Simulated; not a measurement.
BF2HO···H4OSi

Input

```
crystal:
  periodic: [false, false, false]
  atoms:
    - { symbol: B, position_ang: [0.77316, -1.753882, 0.586748] }
    - { symbol: O, position_ang: [1.84347, -0.932395, 1.038777] }
    - { symbol: F, position_ang: [0.632247, -1.948276, -0.705802] }
    - { symbol: F, position_ang: [-0.02498, -2.370311, 1.440656] }
    - { symbol: H, position_ang: [0.621314, 0.864885, 0.3862] }
    - { symbol: O, position_ang: [-0.345301, 0.796916, 0.354627] }
    - { symbol: Si, position_ang: [-1.140958, 1.418925, -0.983896] }
    - { symbol: H, position_ang: [1.836637, -0.874649, 2.003949] }
    - { symbol: H, position_ang: [-0.510712, 0.969252, -2.259899] }
    - { symbol: H, position_ang: [-2.536253, 0.917053, -0.897246] }
    - { symbol: H, position_ang: [-1.148623, 2.91258, -0.964216] }
basis:
  gaussian: { orbitals: def2-SVP }
hamiltonian:
  xc: b3lyp
  dispersion: d4
relax:
  f_tol: 0.03
  max_steps: 50
output:
  orbitals: {}
```

Command:

```sh
dft run input.yaml --threads 2 --pin off --max-ram 3072MiB --backend cpu --events-out ev --progress --plain --runs-dir out
```

The fields are those of the relaxed geometry.

Method: RKS B3LYP-D4/def2-SVP.

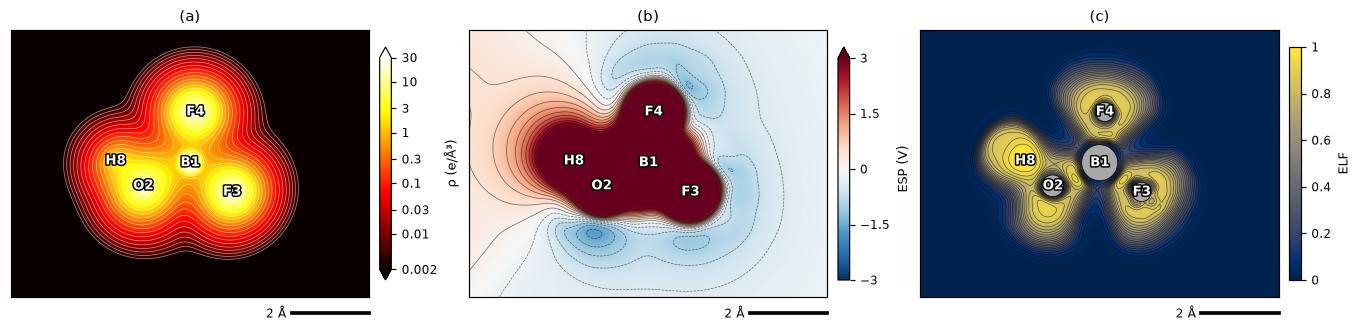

Figure 1. (a) total electron density; (b) molecular electrostatic potential; (c) electron localisation function on the plane of atoms B1, O2 and H8. Grey discs cover the atomic cores in the ELF map.

> Read the bonding off the picture.

The section cuts through B, O, F and H sites. B–F (1.33 Å): the density is about 2.1 e/Å³ at the midpoint; the ELF peaks at about 0.90 between the atoms: a polar covalent bond. B–O (1.36 Å): ρ is about 2.2 e/Å³ halfway; the ELF peaks at about 0.90 between the atoms: a polar covalent bond. O–H (0.97 Å): the density is about 3.7 e/Å³ at the midpoint; the ELF climbs to about 1 towards the hydrogen, as it does in any bond to H: an ordinary covalent bond to hydrogen. The ELF also peaks beside F3, O2 and F4, away from the bonds: lone-pair regions. Outside the dense part of the complex the potential is most negative (−1.7 V) near O2.

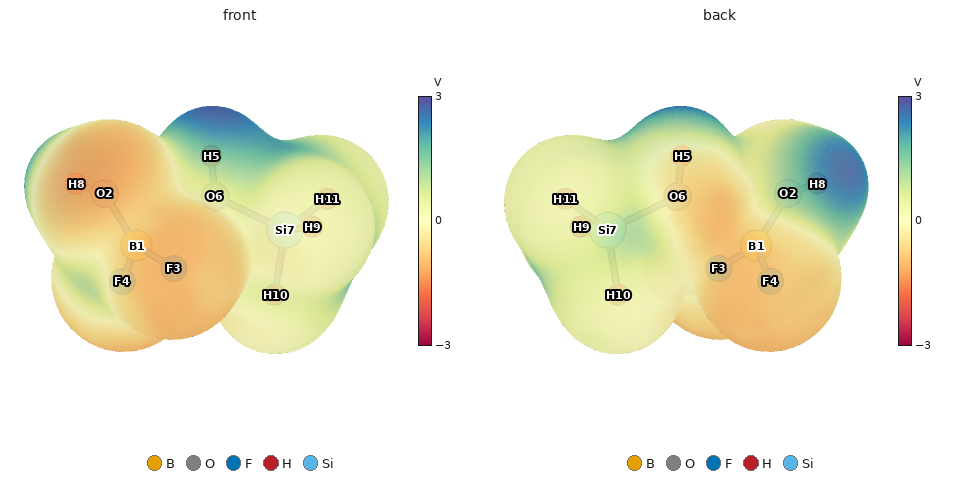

Figure 2. The molecular electrostatic potential painted on the density surface at 0.002 e/bohr³, seen from the front and from behind; red is negative and blue positive.

> Which sites attract a positive test charge, and which a negative one?

A positive charge is drawn to the negative regions and a negative charge to the positive ones. The most negative region (about −1.2 V) lies over O2, the most positive (about +2.7 V) over H5 and H8. O2 is a likely acceptor of a hydrogen bond.

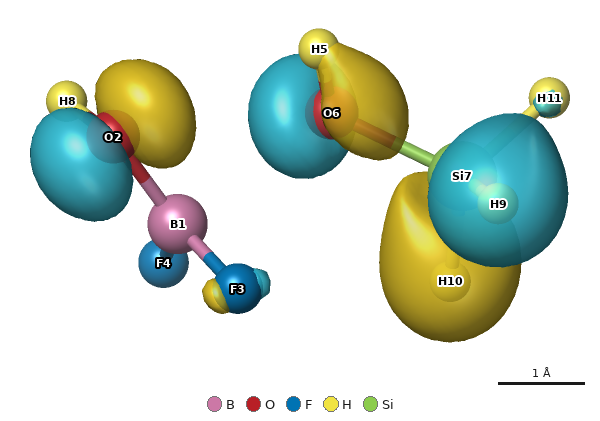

Figure 3. The HOMO−1 at ±0.15 Å⁻³ᐟ² (yellow and cyan are the two phases), seen across its widest extent.

> Describe this orbital and give its energy.

It lies mainly on Si7 (about 20 %), O2 (about 20 %), O6 (about 20 %), H9 (about 15 %) and H10 (about 15 %). Its energy is −9.31 eV.

The B3LYP-D4/def2-SVP relaxation behind this (11 atoms in its input) took 26 s (wall time) on 2 threads of Intel Xeon 6975P-C (Granite Rapids), with a peak memory of 0.27 GiB. The host was shared, so the time is rough. The program was a development build.
